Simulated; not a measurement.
# λ, α²F and ρ(T) of ZnAg in the L11 ordering, part 2 of 5

Each step names its level of theory.

So far. Step 2 (Relaxing cell and atoms): The largest force is now zero by symmetry and the largest stress component 0.0048 GPa. Step 3 (Tight relaxation): The largest force is now zero by symmetry and the largest stress component 0.0014 GPa, small enough for phonons.

The structure was built from a prototype and need not be the compound's stable phase.

### 4. Phonons by linear response: q 2×2×2, k 6×6×6

Level of this step: DFT PBE, scalar-relativistic, plane waves, PAW.

Before any scattering is computed, the phonons show whether the structure is a minimum.

Input file input.yaml:

```yaml
crystal:
  lattice:
    - [3.9719562812, 1.925227311, 1.925227311]
    - [1.925227311, 3.9719562812, 1.925227311]
    - [1.925227311, 1.925227311, 3.9719562812]
  atoms:
    - { symbol: Ag, position: [0.0, 0.0, 0.0] }
    - { symbol: Zn, position: [0.5, 0.5, 0.5] }
kpoints:
  mp_grid: { grid: [6, 6, 6] }
hamiltonian:
  xc: pbe
scf:
  occupations: { method: methfessel_paxton, width: 0.2 }
output:
  eigenvalues: true
phonons:
  method: dfpt
  qmesh: [2, 2, 2]
  temperatures: { t_max: 1000, t_step: 50 }
  qpath:
    path:
      - [[0.0, 0.0, 0.0], [0.5, 0.5, 0.5], [0.8105132, 0.1894868, 0.5]]
      - [[0.5, -0.1894868, 0.1894868], [0.5, 0.0, 0.0], [0.0, 0.0, 0.0], [0.3447434, -0.3447434, 0.0]]
      - [[0.6552566, 0.0, 0.3447434], [0.5, 0.0, 0.5], [0.0, 0.0, 0.0]]
    npoints: 10
```

Command:

```sh
> dft run input.yaml --threads 4 --pin off --max-ram 8192MiB --backend cpu --events-out ev --progress --plain --runs-dir out
```

Numbers of over 12 decimals in the logs are rounded to 6 here.

The log of the run:

```text
[...]
Crystal: 2 atoms, lattice volume = 32.769 Å³
Basis set: ecut = 420 eV, 639 PW (Γ), exchange–correlation on 72×72×72 points (8 copies of the dense FFT grid, shifted against one another)
Bands: 20, of which v1, the nominal top of the filled ones, is band 16 counted from 1 (15 counted from 0)
Symmetry: 12 space group operations
k-points: 32 of 216
[...]
SCF iter   1: F=—  HF=-10909.676218 eV  |F-HF|=—  |Δ(HF+E_count)|=         —  Δρ=2.01e-3  dr2=2.65e-3  ethr=1.77e-3  ⟨swp⟩=4.9  Hψ=2613  notcnv=0
[...]
SCF iter   8: F=-10909.676351 eV  HF=-10909.676351 eV  |F-HF|=0.00e0  |Δ(HF+E_count)|=  2.53e-10  S|Δr|=    0.00e0  Δρ=1.66e-7  dr2=3.86e-12  ethr=1.00e-12  ⟨swp⟩=4.6  Hψ=3251  notcnv=0
SCF 1 converged in 8 iterations: F = -10909.676351 eV  dr2 = 3.86e-12
[...]
phonons: the bands overlap, so this run is a metal and interpolates without the dipole-dipole term. If the crystal is really an insulator or semiconductor, its LO-TO splitting is missing
NSCF: frozen V_eff on 32 k-points
[...]
DFPT response loops at q = (0, 0, 0) (fractional): preconditioner auto → Kerker (q_TF=auto, 2.703 Å⁻¹) (partly filled bands, converged f_vac=0.000); β = 1.00, the filter's whole step (`scf.mixing.beta` (0.50) is not read by the response loops under this deck's `scf.mixing.preconditioner`; to damp them name `kerker` or `kerker_dos`, under which they read `scf.mixing.beta`, and type it under 1.00, their step now; both keys bind the ground state too); Broyden in place of MSR1
[...]
SCF converged after 8 iterations
Stability not checked: this state was not tested for a lower state beside it, because cold or Methfessel-Paxton smearing, or corrected tetrahedra, fill the levels in a way that the test cannot read (fill_not_monotonic; see scf.lower_state_search)
Free energy (F): -10909.676351 eV
[...]
Internal energy: -10909.677523 eV  (E = F + TS)
E sigma→0 (E₀):  -10909.676644 eV
Entropy (-TS):   0.001171 eV (0.586 meV/atom)
Fermi energy:    14.267279 eV
[...]
--- Band table (eV; the first three rows and the last of 32) ---
  k-point 0: bands = [... 12 lower, 9.3140, 10.2510, 10.2510, 12.7980, 15.9620, 28.5033, 28.5033, 29.2756]
  k-point 1: bands = [... 12 lower, 9.5300, 9.6680, 10.1449, 13.9373, 16.6247, 23.7819, 26.9216, 27.9767]
  k-point 2: bands = [... 12 lower, 9.9253, 10.0651, 10.4666, 15.6469, 17.6721, 19.4850, 23.0330, 25.1888]
  k-point 31: bands = [... 12 lower, 9.2458, 9.2458, 10.1629, 10.1629, 23.5894, 24.8805, 29.4041, 29.4041]
--- Phonons (Γ-DFPT): 2 representative perturbations + reference (Σ response iterations 7) ---
  ASR residual: 5.650e-5 → 0.000e0 eV/Å²; symmetrization residual: 2.416e-6 eV/Å²
  ASR residual per site (eV/Å²): 4.59e-5 5.65e-5
  Γ frequencies (cm⁻¹): 0.00 0.00 0.00 82.96 82.96 177.62
--- Phonons (arbitrary-q DFPT): 4 irreducible q on the 2×2×2 mesh ---
  q = [0.0000, 0.0000, 0.0000] (star 1, of the zone-centre solve; hermiticity 2.14e-6, symmetrization 1.68e-12): -0.00 -0.00 0.00 82.96 82.96 177.62
  q = [0.0000, 0.0000, -0.5000] (star 3, 4 solved perturbations in 360 linear systems a pass and spin channel, the states on 112 of 216 k-point pairs; hermiticity 2.41e-7, symmetrization 7.96e-13): 81.47 82.20 95.19 125.46 133.55 166.40
[...]
q = [-0.5000, -0.5000, -0.5000] (star 1, 2 solved perturbations on 68 of 216 k-point pairs; hermiticity 1.87e-12, symmetrization 2.00e-11): 48.64 48.64 64.96 64.96 110.31 158.06
  sum rule: each row above includes the acoustic sum rule's correction from the zone centre's row sums; it moved no ω² by more than (0.50 cm⁻¹)²
  mesh force constants: q→R imaginary residual 1.63e-17; ASR residual 5.650e-5 → 0.000e0 eV/Å²; symmetrization residual 2.220e-15 eV/Å²
  interpolated dispersion: 73 rows × 6 modes
  density of states and harmonic sums: on the 26×26×26 q-mesh, interpolated from the force constants of a 2×2×2 supercell (no non-analytic term)
  largest difference from the sums on the solved wave vectors: F 7.86e-2 eV, S 1.11e-4 and C_V 3.23e-5 eV/K
  zero-point energy: 0.039623 eV/cell   skipped modes (ω ≤ 0): 3   left out of the sums: 2.84e-5 of the cell's modes: C_V's classical limit lies that fraction below 3 k_B per atom; for a crystal, a wire or a layer, F and S can be off by more, and a phonons.interpolated_qmesh denser along its periods is the remedy for the sampling
```

It took 27 s on 4 threads of Arm Neoverse V2, shared host; peak memory 0.6 GiB.

Numbers from this step:

```
zero point energy                                                              : 0.03962 eV/cell
share of imaginary modes in the plain interpolation between solved wavevectors : 0
highest frequency, solved or plainly interpolated                              : 181.4 cm⁻¹
Debye temperature (second moment)                                              : 210 K
```

Solved on the 2×2×2 mesh alone; all other wavevectors are interpolated. The phonon branches at the labelled points (cm⁻¹):

| point | branch 1 | branch 2 | branch 3 | branch 4 | branch 5 | branch 6 |
| --- | --- | --- | --- | --- | --- | --- |
| Γ | 0 | 0 | 0 | 83 | 83 | 178 |
| T | 49 | 49 | 65 | 65 | 110 | 158 |
| H2 | 59 | 107 | 112 | 128 | 144 | 162 |
| jump to H0 | 59 | 107 | 112 | 128 | 144 | 162 |
| L | 82 | 82 | 95 | 126 | 134 | 166 |
| Γ | 0 | 0 | 0 | 83 | 83 | 178 |
| S0 | 59 | 109 | 110 | 132 | 143 | 161 |
| jump to S2 | 59 | 109 | 110 | 132 | 143 | 161 |
| F | 53 | 72 | 108 | 116 | 151 | 181 |
| Γ | 0 | 0 | 0 | 83 | 83 | 178 |

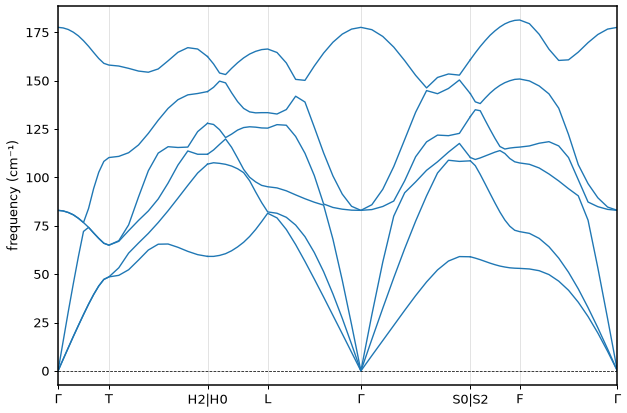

Phonon branches along the path.

Lowest modes at the softest wavevector of the mesh. The modes at q = (0.500, 0.500, 0.500) (shares of kinetic energy by element, %):

| mode | frequency (cm⁻¹) | Ag % | Zn % |
| --- | --- | --- | --- |
| 1 | 48.6 | 100 | 0 |
| 2 | 48.6 | 100 | 0 |
| 3 | 65.0 | 0 | 100 |
| 4 | 65.0 | 0 | 100 |
| 5 | 110.3 | 100 | 0 |
| 6 | 158.1 | 0 | 100 |

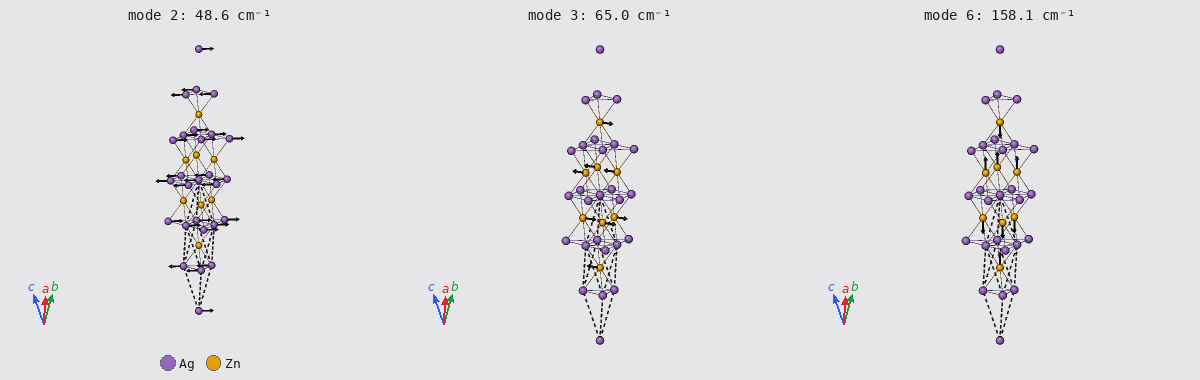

Displacement patterns of modes 2, 3 and 6 at q = (0.500, 0.500, 0.500); arrows are exaggerated. Bonds to atoms that aren't drawn are left out. 2×2×2 cells are drawn. The axes are those of the cell as run, not the conventional ones. Some periodic images of atoms are drawn too.

Among the solved wavevectors the lowest mode, translations apart, is 48.6 cm⁻¹, so these are real on this k mesh.

(Continued in part 3 of 5.)

[Logs are printed without paths, hosts, clocks, repeated set-up lines and the standing remarks that a program may print on its own settings, such as how far it seeks lower states.]

[Hosts, paths, dates, database ids (printed as entryN), source tags and the programs' standing remarks are cut or masked in the printed files.]
